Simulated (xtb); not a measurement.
**WNH2SClO (SMILES [NH2][W](=[O])(=[S])[Cl]) at 6 levels**

We compute a comparison of 6 runs (GFN-FF) of WNH2SClO. 

The calculation is run with xtb 6.7.1 later snapshot.

## 1. Starting point

WNH2SClO: 7 atoms, total charge 0, spin state singlet. As SMILES, `[NH2][W](=[O])(=[S])[Cl]`. Geometry: a GFN2-xTB relaxation, a rough one for these elements and not checked as a minimum. This is one conformer, not always the lowest.

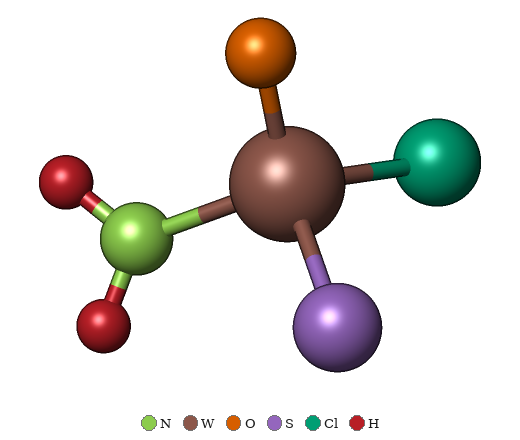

Viewed from a chosen angle; nitrogen green, tungsten brown, oxygen orange, sulfur purple, chlorine teal, hydrogen red.

## 2. The energy at GFN-FF (ALPB acetone) (run 1)

File detailed.inp:

```
$chrg 0
$spin 0
$end
```

File input.xyz:

```xyz
7
start
N     -0.59278000     0.68750000     0.83898000
W      0.44744000    -0.37756000    -0.43528000
O      1.58575000    -1.28596000     0.40389000
S     -0.99146000    -1.67546000    -1.43371000
Cl     1.41460000     0.83557000    -1.97222000
H     -1.60705000     0.84881000     0.82901000
H     -0.25651000     0.96711000     1.76933000
```

Run with:

```sh
$ xtb input.xyz --alpb acetone -I detailed.inp --gff --scc | tee run.log
```

Log:

```text
* xtb version 6.7.1
[...]
      * Solvation model:               ALPB
        Solvent                        acetone
[...]
        Solvent mass                       5.8080E+01 g/mol
[...]
         ::                     SUMMARY                     ::
         :::::::::::::::::::::::::::::::::::::::::::::::::::::
         :: total energy              -0.853684642406 Eh    ::
         :: total w/o Gsolv           -0.837884095461 Eh    ::
         :: w/o Gsasa/hb/shift        -0.841259300768 Eh    ::
         :: gradient norm              0.086647020711 Eh/a0 ::
         ::.................................................::
         :: bond energy               -0.728148735500 Eh    ::
         :: angle energy               0.003016711856 Eh    ::
         :: torsion energy             0.003150513853 Eh    ::
         :: repulsion energy           0.042580480102 Eh    ::
         :: electrostat energy        -0.154113946091 Eh    ::
         :: dispersion energy         -0.004379270854 Eh    ::
         :: HB energy                 -0.000000050721 Eh    ::
         :: XB energy                  0.000000000000 Eh    ::
         :: bonded atm energy          0.000010201892 Eh    ::
         :: external energy            0.000000000000 Eh    ::
[...]
molecular dipole:
                 x           y           z       tot (Debye)
 q only:       -1.448       0.911       0.336       4.431
           -------------------------------------------------
          | TOTAL ENERGY               -0.853684642406 Eh   |
          | GRADIENT NORM               0.086647020711 Eh/α |
           -------------------------------------------------
########################################################################
[...]
```

Standard error:

```text
normal termination of xtb
```

Wall time 0.014 s (1 thread of Arm Neoverse V2, shared host).

## 3. The energy at GFN-FF (ALPB acetonitrile) (run 2)

File .CHRG:

```
0
```

File .UHF:

```
0
```

File mol.xyz:

```xyz
7

N     -0.59278000     0.68750000     0.83898000
W      0.44744000    -0.37756000    -0.43528000
O      1.58575000    -1.28596000     0.40389000
S     -0.99146000    -1.67546000    -1.43371000
Cl     1.41460000     0.83557000    -1.97222000
H     -1.60705000     0.84881000     0.82901000
H     -0.25651000     0.96711000     1.76933000
```

Run with:

```sh
$ xtb mol.xyz --gfnff --alpb acetonitrile > out.txt 2> xtb.err
```

Log:

```text
* xtb version 6.7.1
[...]
      * Solvation model:               ALPB
        Solvent                        acetonitrile
[...]
        Solvent mass                       4.1050E+01 g/mol
[...]
         ::                     SUMMARY                     ::
         :::::::::::::::::::::::::::::::::::::::::::::::::::::
         :: total energy              -0.852149797698 Eh    ::
         :: total w/o Gsolv           -0.838139954526 Eh    ::
         :: w/o Gsasa/hb/shift        -0.841565330096 Eh    ::
         :: gradient norm              0.085711110283 Eh/a0 ::
         ::.................................................::
         :: bond energy               -0.728148735500 Eh    ::
         :: angle energy               0.003016711856 Eh    ::
         :: torsion energy             0.003150513853 Eh    ::
         :: repulsion energy           0.042580480102 Eh    ::
         :: electrostat energy        -0.154369805156 Eh    ::
         :: dispersion energy         -0.004379270854 Eh    ::
         :: HB energy                 -0.000000050721 Eh    ::
         :: XB energy                  0.000000000000 Eh    ::
         :: bonded atm energy          0.000010201892 Eh    ::
         :: external energy            0.000000000000 Eh    ::
[...]
molecular dipole:
                 x           y           z       tot (Debye)
 q only:       -1.443       0.899       0.309       4.393
           -------------------------------------------------
          | TOTAL ENERGY               -0.852149797698 Eh   |
          | GRADIENT NORM               0.085711110283 Eh/α |
           -------------------------------------------------
########################################################################
[...]
```

Standard error:

```text
normal termination of xtb
```

Run time: 0.013 s. Hardware: 1 thread of Arm Neoverse V2, shared host.

Runs 3 to 4 aren't shown in full; the table further down has their settings and results.

## 4. A single-point energy at GFN-FF (ALPB hexadecane) (run 5)

File geom.xyz:

```xyz
7
ClH2NOSW
N     -0.59278     0.68750     0.83898
W      0.44744    -0.37756    -0.43528
O      1.58575    -1.28596     0.40389
S     -0.99146    -1.67546    -1.43371
Cl     1.41460     0.83557    -1.97222
H     -1.60705     0.84881     0.82901
H     -0.25651     0.96711     1.76933
```

Run with:

```sh
$ xtb geom.xyz --alpb hexadecane --sp --gfnff > run.log
```

Log:

```text
* xtb version 6.7.1
[...]
      * Solvation model:               ALPB
        Solvent                        hexadecane
[...]
        Solvent mass                       8.6180E+01 g/mol
[...]
         ::                     SUMMARY                     ::
         :::::::::::::::::::::::::::::::::::::::::::::::::::::
         :: total energy              -0.854741150456 Eh    ::
         :: total w/o Gsolv           -0.838397635566 Eh    ::
         :: w/o Gsasa/hb/shift        -0.845103161817 Eh    ::
         :: gradient norm              0.081824246055 Eh/a0 ::
         ::.................................................::
         :: bond energy               -0.728148735500 Eh    ::
         :: angle energy               0.003016711856 Eh    ::
         :: torsion energy             0.003150513853 Eh    ::
         :: repulsion energy           0.042580480102 Eh    ::
         :: electrostat energy        -0.154627486195 Eh    ::
         :: dispersion energy         -0.004379270854 Eh    ::
         :: HB energy                 -0.000000050721 Eh    ::
         :: XB energy                  0.000000000000 Eh    ::
         :: bonded atm energy          0.000010201892 Eh    ::
         :: external energy            0.000000000000 Eh    ::
[...]
molecular dipole:
                 x           y           z       tot (Debye)
 q only:       -1.451       0.889       0.243       4.369
           -------------------------------------------------
          | TOTAL ENERGY               -0.854741150456 Eh   |
          | GRADIENT NORM               0.081824246055 Eh/α |
           -------------------------------------------------
########################################################################
[...]
```

Standard error:

```text
normal termination of xtb
```

Run time: 0.013 s. Hardware: 1 thread of Arm Neoverse V2, shared host.

## 5. The energy at GFN-FF (ALPB thf) (run 6)

File xtb.inp:

```
$chrg 0
$spin 0
$end
```

File struc.xyz:

```xyz
7

N     -0.59278000     0.68750000     0.83898000
W      0.44744000    -0.37756000    -0.43528000
O      1.58575000    -1.28596000     0.40389000
S     -0.99146000    -1.67546000    -1.43371000
Cl     1.41460000     0.83557000    -1.97222000
H     -1.60705000     0.84881000     0.82901000
H     -0.25651000     0.96711000     1.76933000
```

Run with:

```sh
$ xtb struc.xyz -I xtb.inp --alpb thf --gff | tee out.txt
```

Log:

```text
* xtb version 6.7.1
[...]
      * Solvation model:               ALPB
        Solvent                        thf
[...]
        Solvent mass                       7.2106E+01 g/mol
[...]
         ::                     SUMMARY                     ::
         :::::::::::::::::::::::::::::::::::::::::::::::::::::
         :: total energy              -0.855264958110 Eh    ::
         :: total w/o Gsolv           -0.836574285639 Eh    ::
         :: w/o Gsasa/hb/shift        -0.847572424953 Eh    ::
         :: gradient norm              0.076750113150 Eh/a0 ::
         ::.................................................::
         :: bond energy               -0.728148735500 Eh    ::
         :: angle energy               0.003016711856 Eh    ::
         :: torsion energy             0.003150513853 Eh    ::
         :: repulsion energy           0.042580480102 Eh    ::
         :: electrostat energy        -0.152804136269 Eh    ::
         :: dispersion energy         -0.004379270854 Eh    ::
         :: HB energy                 -0.000000050721 Eh    ::
         :: XB energy                  0.000000000000 Eh    ::
         :: bonded atm energy          0.000010201892 Eh    ::
         :: external energy            0.000000000000 Eh    ::
[...]
molecular dipole:
                 x           y           z       tot (Debye)
 q only:       -1.424       0.913       0.270       4.354
           -------------------------------------------------
          | TOTAL ENERGY               -0.855264958110 Eh   |
          | GRADIENT NORM               0.076750113150 Eh/α |
           -------------------------------------------------
########################################################################
[...]
```

Standard error:

```text
normal termination of xtb
```

Wall time 0.013 s (1 thread of Arm Neoverse V2, shared host).

## 6. The series

| run | level | energy (Eh) | dipole moment (D) | dispersion energy (kJ/mol) | solvation energy (kJ/mol) | wall time |
| --- | --- | --- | --- | --- | --- | --- |
| 1 | GFN-FF (ALPB acetone) | -0.853685 | 4.43 | -11.50 | -41.5 | 0.014 s |
| 2 | GFN-FF (ALPB acetonitrile) | -0.852150 | 4.39 | -11.50 | -36.8 | 0.013 s |
| 3 | GFN-FF (ALPB benzaldehyde) | -0.846225 | 4.33 | -11.50 | -20.3 | 0.013 s |
| 4 | GFN-FF (ALPB dioxane) | -0.855472 | 4.26 | -11.50 | -49.9 | 0.013 s |
| 5 | GFN-FF (ALPB hexadecane) | -0.854741 | 4.37 | -11.50 | -42.9 | 0.013 s |
| 6 | GFN-FF (ALPB thf) | -0.855265 | 4.35 | -11.50 | -49.1 | 0.013 s |

## 7. Summary of results

```
                                  quantity          value
     run 6: steric energy (arbitrary zero)    -0.85526 Eh
run 6: dipole moment (from atomic charges)         4.35 D
                  run 6: dispersion energy  -11.50 kJ/mol
         run 6: solvent term in the energy   -49.1 kJ/mol
```

Over the runs the total energy spans 0.252 eV. All runs together took 0.079 s, the longest 0.014 s.
